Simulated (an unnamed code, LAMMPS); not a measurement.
# Which site? a vacancy of O in amorphous 82P2O5-18La2O3 (mol %) (73 atoms), part 2 of 3

Aim: make a vacancy of O at several sites of amorphous 82P2O5-18La2O3 (mol %) (73 atoms), relax each, and compare their energies.

unnamed code; Kohn-Sham DFT, r2SCAN, PAW (set soft_2), plane waves.

The cell: 18 P, 4 La and 51 O. The quench rate of 50 K/ps is many orders above laboratory rates. The starting topology of bonds comes from the classical model. The Brillouin zone is sampled at Γ only, in a cell whose shortest periodic width is 10 Å. No spin–orbit coupling is included.

So far. Step 2 (Single point at the start): The r.m.s. force at the start is 1.1 eV/Å. Step 3 (Relaxation): The relaxation was stopped at its limit after 28 steps, 6.52 eV below its start, with a largest force component of 0.33 eV/Å.

**4. Single point at the relaxed geometry**

The electronic structure is read at the final geometry, in a run of its own.

Input file input.yaml:

```yaml
crystal:
  lattice:
    - [10.29947, 0.0, 0.0]
    - [0.0, 10.29947, 0.0]
    - [0.0, 0.0, 10.29947]
  atoms:
    - { symbol: P, position: [0.75725, 0.62014, 0.95366] }
    - { symbol: P, position: [0.0722, 0.47363, 0.27275] }
    - { symbol: P, position: [0.59273, 0.96691, 0.77758] }
    - { symbol: P, position: [0.74097, 0.45016, 0.71419] }
    - { symbol: P, position: [0.52609, 0.25322, 0.71918] }
    - { symbol: P, position: [0.21061, 0.10174, 0.34537] }
    [... 61 atom lines left out ...]
    - { symbol: O, position: [0.66505, 0.31335, 0.74393] }
    - { symbol: O, position: [0.43044, 0.79209, 0.07293] }
    - { symbol: O, position: [0.05536, 0.80222, 0.40196] }
    - { symbol: O, position: [0.27379, 0.97954, 0.37788] }
    - { symbol: O, position: [0.03021, 0.90814, 0.81728] }
    - { symbol: O, position: [0.05648, 0.09108, 0.32922] }
kpoints:
  mp_grid: { grid: [1, 1, 1] }
hamiltonian:
  xc: r2scan
scf:
  occupations: { method: fixed }
output:
  forces: true
  stress: true
  populations: true
  dos:
    method: { smearing: { sigma: 0.15 } }
    de: 0.1
    projected: { site_lists: { La: [La], O: [O], P: [P] } }
  eigenvalues: true
  write_density: true
  write_potential: true
  volumetric_format: npy
  elf: true
```

Command:

```console
> dft run input.yaml --threads 4 --pin off --max-ram 8192MiB --backend cpu --events-out ev --progress --plain --runs-dir out
```

Numbers of over 12 decimals in the logs are rounded to 6 here.

Output:

```text
La: projections on atomic orbitals take those of the free atom [Kr 4d10] 4f0 5s2 5p6 5d1 6s2, of charge +0.00 (hamiltonian.pseudopotentials.projection_atoms); the dataset's partial waves leave at most 1.9e-5 of an orbital's norm unspanned inside its sphere
[...]
Crystal: 73 atoms, lattice volume = 1092.558 Å³
Basis set: ecut = 500 eV, 27633 PW (Γ), exchange–correlation on 320×320×320 points (64 copies of the dense FFT grid, shifted against one another)
Bands: 293, of which v1, the nominal top of the filled ones, is band 220 counted from 1 (219 counted from 0)
Symmetry: 1 space group operations
[...]
k-points: 1
[...]
SCF iter   1: F=—  HF=-67766.931114 eV  |F-HF|=—  |Δ(HF+E_count)|=         —  Δρ=9.98e-3  dr2=1.35e0  dr2_τ=7.42e0  ethr=1.77e-3  ⟨swp⟩=7.0  Hψ=1402  notcnv=0  defer=70
[...]
SCF iter  10: F=-67768.224712 eV  HF=-67768.224712 eV  |F-HF|=3.17e-9  |Δ(HF+E_count)|=   3.44e-7  Δρ=2.88e-6  dr2=7.78e-8  dr2_τ=1.02e-8  ethr=2.27e-11  ⟨swp⟩=29.0  Hψ=3752  notcnv=0
SCF 1 converged in 10 iterations: F = -67768.224712 eV  dr2 = 7.78e-8
[...]
SCF converged after 10 iterations
Free energy (F): -67768.224712 eV
[...]
Internal energy: -67768.224712 eV  (E = F + TS)
E sigma→0 (E₀):  -67768.224712 eV
Fermi energy:    2.627940 eV
[...]
--- Forces (eV/Å), atoms counted from 1 ---
  atom   1  P     -0.09071834    -0.04831845     0.00432534
  atom   2  P     -0.09755245    -0.00508952     0.06642035
  atom   3  P     -0.00975641     0.01096785     0.04398404
  atom   4  P      0.09126036    -0.07770634    -0.00402274
  atom   5  P     -0.10249669     0.02849934     0.04334288
  atom   6  P     -0.00309638     0.01393851     0.01074196
  atom   7  P     -0.03596004    -0.01050573     0.00663820
  atom   8  P     -0.07111101    -0.05176742    -0.00623144
  atom   9  P      0.19949376     0.08400334    -0.01124356
  atom  10  P      0.00010688    -0.03444900     0.01486385
  atom  11  P      0.01589251     0.02568810     0.16742636
  atom  12  P     -0.02441654    -0.07195376    -0.01544905
  atom  13  P      0.02900266    -0.02535307     0.02096952
  atom  14  P     -0.06044118    -0.17101671     0.07924141
[...]
atom  72  O      0.04574709     0.04497874    -0.01897316
  atom  73  O     -0.01568180    -0.00579445     0.00401290
  max |Σ_I F_I| component: 9.11e-5 eV/Å
--- Stress (GPa, compression-positive) ---
       -1.802970       0.005385       0.943492
        0.005385      -4.687979      -0.364823
        0.943492      -0.364822      -1.895863
  P = ⅓ Tr σ = -2.7956 GPa (-27.956 kbar)
--- Band table (eV) ---
[...]
--- Löwdin populations: 73 sites ---
  site symbol       q [e]
     0      P      2.6913
     1      P      2.7170
     2      P      2.7096
[...]
72      O      6.7814
  spilling = 0.016049 (of n_electrons = 440.000000)
```

Elapsed: 47 s, on 4 threads of Arm Neoverse V1, shared host; peak memory 2.9 GiB; 3.1 min of CPU time.

Numbers from this run:

- free energy: -67768.2247 eV
- free energy per atom: -928.3318 eV/atom
- SCF cycles: 10
- pressure: -2.796 GPa
- r.m.s. force component: 0.06657 eV/Å
- longest force: 0.3503 eV/Å
- Fermi energy: 2.628 eV
- gap (highest filled to lowest empty level): 4.426 eV
- spilling of the projection: 0.01605

Neighbours are counted within 2.08 Å (O-P), 3.19 Å (O-La), the cutoffs taken from the relaxation.

Length of the force by element and coordination:

```tsv
element	coordination	atoms	mean length of the force (eV/Å)	spread	least	most
La	all	4	0.119	0.0681	0.063	0.236
La	6	2	0.0764	0.0133	0.063	0.0897
La	7	1	0.236	0	0.236	0.236
La	8	1	0.0887	0	0.0887	0.0887
O	all	51	0.0833	0.0702	0.0172	0.350
O	1	5	0.071	0.0357	0.0301	0.119
O	2	43	0.0868	0.0745	0.0172	0.350
O	3	3	0.0539	0.0308	0.0279	0.0973
P	all	18	0.111	0.0612	0.0179	0.227
P	4	17	0.112	0.0627	0.0179	0.227
P	5	1	0.0882	0	0.0882	0.0882
```

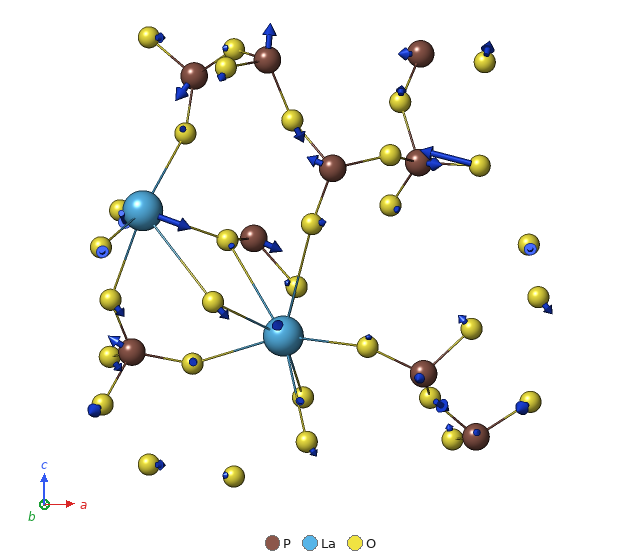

Forces as arrows; the longest in the cell is 0.350 eV/Å. Drawn is a slice 5 Å thick, seen along the normal of the ac plane. Bonds to atoms that aren't drawn are left out.

Löwdin charges by element and coordination (they lack the spilled electrons, 0.097 e an atom on average):

```tsv
element	coordination	atoms	mean charge (e)	spread	least	most
La	all	4	1.41	0.0296	1.38	1.46
La	6	2	1.43	0.0273	1.40	1.46
La	7	1	1.40	0	1.40	1.40
La	8	1	1.38	0	1.38	1.38
O	all	51	-0.772	0.0259	-0.856	-0.717
O	1	5	-0.831	0.0203	-0.856	-0.797
O	2	43	-0.767	0.0155	-0.801	-0.736
O	3	3	-0.749	0.0249	-0.778	-0.717
P	all	18	2.27	0.0287	2.21	2.31
P	4	17	2.27	0.0295	2.21	2.31
P	5	1	2.27	0	2.27	2.27
```

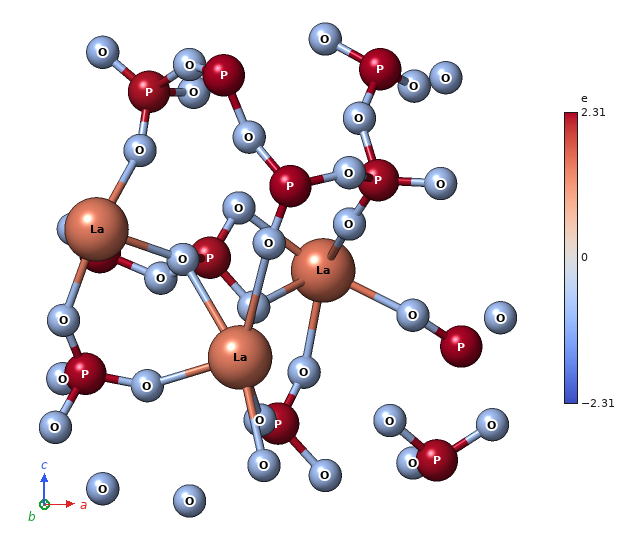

Atoms coloured by Löwdin charge. Drawn is a slice 5 Å thick, seen along the normal of the ac plane. Bonds to atoms that aren't drawn are left out.

Density of states as counts of states in windows of 1 eV (from the Fermi level), total and the larger projections:

```tsv
from (eV)	to (eV)	total	O p	La f	P p
-14	-13	2.8	1.6	0.0	0.3
-13	-12	4.0	2.3	0.0	0.5
-12	-11	7.6	4.6	0.0	1.1
-11	-10	8.3	5.2	0.0	1.5
-10	-9	11.3	7.7	0.0	2.5
-9	-8	7.6	5.2	0.0	1.8
-8	-7	2.3	1.7	0.0	0.3
-7	-6	17.4	11.9	0.0	1.7
-6	-5	35.0	25.7	0.1	3.5
-5	-4	40.9	33.6	0.1	2.7
-4	-3	37.6	33.1	0.1	1.4
-3	-2	46.6	41.8	0.2	1.6
-2	-1	52.5	48.9	0.2	1.3
-1	0	30.4	28.9	0.1	0.5
0	1	1.7	1.6	0.0	0.0
1	4	0.0	0.0	0.0	0.0
4	5	40.3	0.7	37.1	0.5
```

With fixed occupations the program's Fermi level is the highest filled level; weight inside the gap is the broadening of levels at its edges.

Between -26 and -14 eV lie 126 more states.

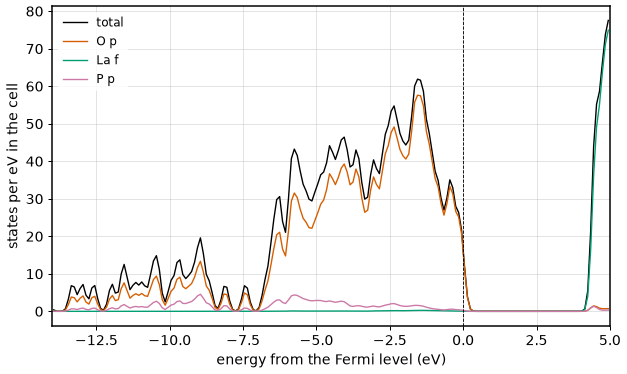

Total and projected density of states, with the broadening of the input.

The levels nearest the highest filled one (over half full), pooled over k-points and spins:

```tsv
level less the highest filled one (eV)	occupation
-0.386	2
-0.322	2
-0.21	2
-0.139	2
-0.0979	2
0	2
4.43	0
4.44	0
4.46	0
4.51	0
4.54	0
4.55	0
```

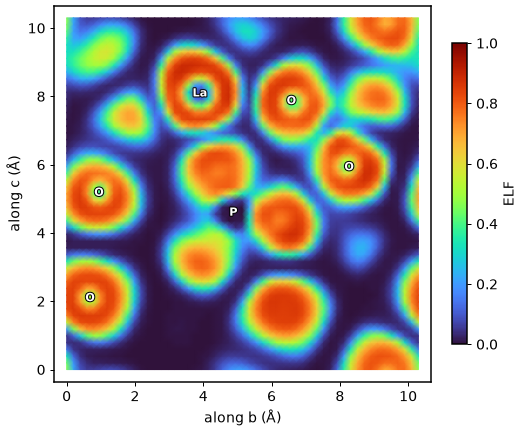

ELF in the bc plane at fractional x = 0.072, with atoms of P and La and O within 0.2 Å of it. It is the smooth field of the valence electrons, not physical close to the nuclei. The map starts off the cell's origin, so that atoms lie inside it.

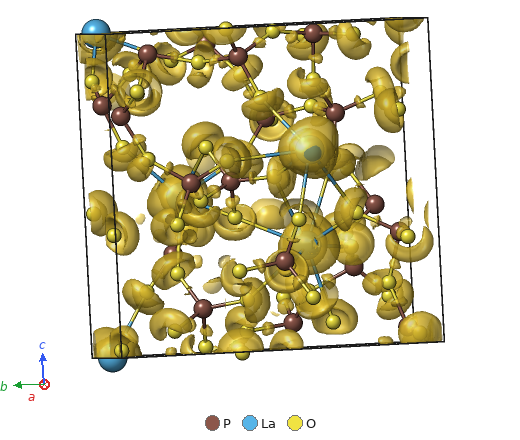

Surface of ELF = 0.83. Bonds to atoms that aren't drawn are left out.

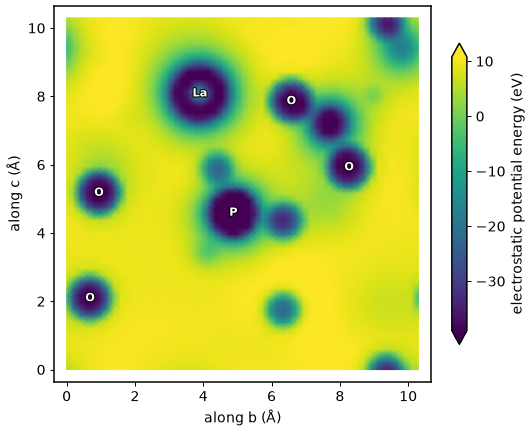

Electrostatic potential energy in the bc plane at fractional x = 0.072, with atoms of P and La and O within 0.2 Å of it. With pseudopotentials it is smooth inside the atoms' cores, unlike the true potential. The map starts off the cell's origin, so that atoms lie inside it.

Filled and empty levels are parted by 4.43 eV (at Γ alone); a semilocal functional tends to put such gaps too low. In a disordered cell it changes from sample to sample, and tail or defect levels can set it. Mean Löwdin charges: La +1.41, O -0.77, P +2.27 e (they miss 1.6 % of the electrons, so they add up to more than the cell's charge). The largest share in the top eV of filled states is O p (97 % of the projected weight), and in the lowest eV of empty states La f (94 % of the projected weight).

**5. Vacancy of O, site O36**

The site has 1 bonded neighbour (P) at 1.47 Å on average, by cutoffs that count no bonds between two metal atoms or like ions. The change is made in the relaxed cell and the atoms are relaxed again, with spin allowed.

Input file input.yaml:

```yaml
crystal:
  lattice:
    - [10.29947, 0.0, 0.0]
    - [0.0, 10.29947, 0.0]
    - [0.0, 0.0, 10.29947]
  atoms:
    [... atom lines 1 to 32 left out ...]
    - { symbol: O, position: [0.59275, 0.75983, 0.24823] }
    - { symbol: O, position: [0.0881, 0.0657, 0.02988] }
    - { symbol: O, position: [0.43665, 0.32362, 0.82585] }
    - { symbol: O, position: [0.26116, 0.70683, 0.47029] }
    - { symbol: O, position: [0.0191, 0.42851, 0.39936] }
    - { symbol: O, position: [0.84227, 0.72363, 0.90537] }
    - { symbol: O, position: [0.47883, 0.2701, 0.58734] }
    [... atom lines 40 to 72 left out ...]
magnetization:
  spin_polarized: true
kpoints:
  mp_grid: { grid: [1, 1, 1] }
hamiltonian:
  xc: r2scan
scf:
  occupations: { method: fermi_dirac, width: 0.025 }
  lower_state_search: "off"
output:
  forces: true
  eigenvalues: true
relax:
  f_tol: 0.05
  max_steps: 90
```

Output:

```text
Engine: dft, aarch64-unknown-linux-gnu
Pseudopotentials: kind: paw
Pseudopotential: P, paw, valence charge 5, recommended cutoff 500 eV (meta_gga), P.paw
Pseudopotential: La, paw, valence charge 11, recommended cutoff 500 eV (meta_gga), La.paw
Pseudopotential: O, paw, valence charge 6, recommended cutoff 500 eV (meta_gga), O.paw
[... 6 lines on functional and potentials left out ...]
Crystal: 72 atoms, lattice volume = 1092.558 Å³
Basis set: ecut = 500 eV, 27633 PW (Γ), exchange–correlation on 320×320×320 points (64 copies of the dense FFT grid, shifted against one another)
Bands: 290, of which v1, the nominal top of the filled ones, is band 217 counted from 1 (216 counted from 0)
Symmetry: 1 space group operations
Space group: P1 (ITA 1), of the structure as read, at distance tolerance 1.0e-4 Å
Magnetic group: BNS 1.1 (UNI 1), of the structure as read, at distance tolerance 1.0e-4 Å
k-points: 1
[... 10 lines on functional and potentials left out ...]
Initial density: superposition of atomic densities (chi_scale 0.1, normalization cell, long waves kept (reshape's long-wave potential 0.45 eV rms))
Starting moments: Σ|m| = 0.6 μB on 1 of 72 sites
Initial wavefunctions: pseudopotential atomic-orbital guess
Functional: x = r2scan, c = r2scan; τ floored in thin density (d = 2e-4 eV/Å³)
SCF iter   1: F=-66956.817277 eV  HF=-67238.367862 eV  |F-HF|=2.82e2  |Δ(HF+E_count)|=         —  Δρ=6.47e-2 (↑6.47e-2 ↓6.43e-2)  dr2=3.24e2  dr2_τ=3.58e0  dr2_m=4.57e-2  M=0.208 μB ∫|m|=0.356 μB  β_m=0.30  ethr=3.10e-3  ⟨swp⟩=6.0  Hψ=2553  notcnv=0  defer=48
preconditioner: auto → Kerker (q_TF=auto, 2.339 Å⁻¹)  [metal: Δε(μ)=0.006 eV  Ē_g=13.436 eV  σ=0.025 eV  W_gap=0.06  n_scr=250 (ndim 8)  ℏωp=23.2 eV  f_vac=0.131  D(μ)=81.50/eV (n_scr^D=924)]
spin=Collinear: Kerker preconditioning applied to the charge; magnetization (m = ρ↑ − ρ↓) channel mixes plain (no charge-response kernel on spin).
SCF iter   2: F=-67160.953967 eV  HF=-67215.618894 eV  |F-HF|=5.47e1  |Δ(HF+E_count)|=    2.27e1  Δρ=3.47e-2 (↑3.47e-2 ↓3.46e-2)  dr2=8.01e1  dr2_τ=7.87e-1  dr2_m=2.20e-2  M=0.271 μB ∫|m|=0.402 μB  β_m=0.30  ethr=3.10e-3  ⟨swp⟩=3.0  Hψ=1180  notcnv=0  defer=88  κ⁻¹=1.0e0(r=1)
preconditioner: auto → Resta (q_TF=auto, 2.339 Å⁻¹)  ε∞=3.7  [insulator: Δε(μ)=0.098 eV  Ē_g=14.139 eV  σ=0.025 eV  W_gap=0.69  n_scr=250 (ndim 8)  ℏωp=23.2 eV  f_vac=0.134  D(μ)=17.81/eV (n_scr^D=80)  ε∞_Penn≈3.7]
spin=Collinear: Resta preconditioning applied to the charge; magnetization (m = ρ↑ − ρ↓) channel mixes plain (no charge-response kernel on spin).
[...]
relax step  13: F+E_penalty+E_count = -67199.05126484 eV  Δ(F+E_penalty+E_count) = -3.320e-2 eV  max|allowed force component| = 2.344e-1 eV/Å  Δτ_max = 0.0687 Å  (8 SCF iters, dr2 threshold 8.93e-6 eV, accepted)
[...]
spin=Collinear: Resta preconditioning applied to the charge; magnetization (m = ρ↑ − ρ↓) channel mixes plain (no charge-response kernel on spin).
[...]
Step cancelled. What follows is not a result of the run: it is the report of the last solve that finished, which converged after 8 SCF iterations.
Magnetization: 0.0000 μB (217.0000 up, 217.0000 down)
Absolute magnetization: 0.0002 μB (∫|ρ↑−ρ↓|, with the PAW one-centre terms)
Spin contamination: 0.0000 ħ² per cell (⟨S²⟩ above its minimum at these occupations)
Per-site moments (μB) at R_I (Å): [(-5.070782018383732e-9, 0.605242), (-5.303689174053566e-9, 0.611584), (-1.658971732984495e-8, 0.611776), (2.1827609086215483e-9, 0.608995), (1.1684715699811282e-9, 0.599240), [...]
Free energy (F): -67199.051265 eV
Harris-Foulkes:  -67199.051261 eV  (|F-HF|=3.66e-6)
Internal energy: -67199.051265 eV  (E = F + TS)
E sigma→0 (E₀):  -67199.051265 eV
Fermi energy:    4.952932 eV
--- Per-component energies (eV) ---
  E_band       = -2810.555829
  E_kinetic    = 11081.751225
  E_local      = -32823.147775  (includes V_loc(G=0)·N_el)
  E_nonlocal   = 3285.142643
  E_hartree    = 12323.486773
  E_xc         = -5281.427014
  E_vxc        = -7178.173924  (∫ρ·V_xc dr)
  E_paw        = -40140.233226  (= ΣΔE_a)
  E_vpaw       = -2278.634565  (= ΣTr[D̂ρ^β])
  E_aug_tail   = 0.052453  (compensation charges beyond the density's cutoff)
  E_vtau       = 455.490135  (kinetic-family band-sum trace: ∫τ·v_τ [+ j·A + Jᵃ·Aᵃ] dr)
  E_ewald      = -15641.718190
  E_core_change = -2.958155  (= ΣΔE_core)
  E_smearing   = -0.000000  (= −TS)
  E_closure    = 0.000000  (closes the sum)
  Σ components = -67199.051265   (vs F -67199.051265, Δ=0.00e0)
--- Forces (eV/Å), atoms counted from 1 ---
  atom   1  P     -0.00748977    -0.00129142    -0.01582386
  atom   2  P     -0.07226930     0.00434950     0.04364925
  atom   3  P      0.09506069     0.01003540     0.02320905
  atom   4  P     -0.04017234    -0.03540711     0.06267857
  atom   5  P     -0.07150119     0.02511339     0.03205476
  atom   6  P     -0.04016955    -0.02919403    -0.03007505
  atom   7  P     -0.08337225     0.05281173     0.03700324
  atom   8  P      0.23439767    -0.10743113     0.03858028
[...]
atom  13  P     -0.01191418    -0.01549482     0.03798549
  atom  14  P      0.06236564     0.05073942     0.04479336
[...]
atom  71  O      0.15579040     0.04027447    -0.05374551
  atom  72  O      0.01073461     0.00183289     0.02674193
  max |Σ_I F_I| component: 8.81e-4 eV/Å
--- Band table (eV) ---
  k-point 0 ↑: bands = ["-29.2760", "-28.9754", "-28.9048", "-28.5413", [... 274 levels ...], "10.8875", "10.9583", "11.0380", "11.1056", "11.1599", "11.1994", "11.3242", "11.3547", "11.4469", "11.4752", "11.5002", "11.5669"]
  k-point 0 ↓: bands = ["-29.2760", "-28.9754", "-28.9048", "-28.5413", [... 274 levels ...], "10.8875", "10.9583", "11.0380", "11.1056", "11.1599", "11.1994", "11.3242", "11.3547", "11.4469", "11.4752", "11.5002", "11.5669"]
End of that report.
Error: SIGTERM received: cancelled by the caller after 2 completed SCF iterations
```

Elapsed: 19 min, on 4 threads; peak memory 3.9 GiB.

The relaxation was stopped at its limit after 13 steps, 0.872 eV below its start, with a largest force component of 0.23 eV/Å.

The surroundings of the place of the removed atom, after relaxation: 14 atoms, nearest first, with positions taken from that point. Atoms keep their numbers of the cell before the removal, where the removed atom was number 36.

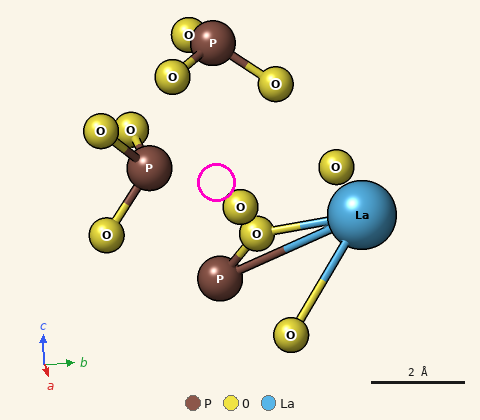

The atoms of the table, within 3.7 Å (arrows a, b, c point along x, y, z); some may hide others. A ring marks the centre wherever it is empty.

```tsv
atom	x	y	z	distance (Å)	bonds
P18	-0.35	-1.42	0.31	1.49	3
O72	-1.77	-1.67	0.76	2.55	2
O31	-0.16	-2.40	-1.09	2.64	2
O60	-1.79	0.99	-1.74	2.69	2
O67	0.90	1.26	2.42	2.88	2
O45	0.51	-2.51	1.46	2.95	2
O34	-0.79	-0.44	3.12	3.25	2
P16	0.62	-0.05	3.34	3.39	4
La22	-0.94	3.20	-1.19	3.54	6
O54	1.71	-1.03	2.95	3.57	2
O24	3.60	0.19	0.52	3.65	2
O29	0.82	1.44	-3.27	3.67	2
O35	2.63	2.37	1.00	3.68	2
P13	-2.38	0.22	-2.88	3.75	4
```

The column of bonds counts only the pairs O-P within 2.11 Å, O-La within 3.19 Å; other neighbours, such as metal atoms beside each other in a compound, aren't counted, and periodic images can show an atom twice.

The largest move is 0.86 Å, by O45.

(Continued in part 3 of 3.)

[Logs are printed without paths, hosts, clocks, repeated set-up lines and the standing remarks that a program may print on its own settings, such as how far it seeks lower states.]

[Hosts, paths, dates, database ids (printed as entryN), source tags and the programs' standing remarks are cut or masked in the printed files.]
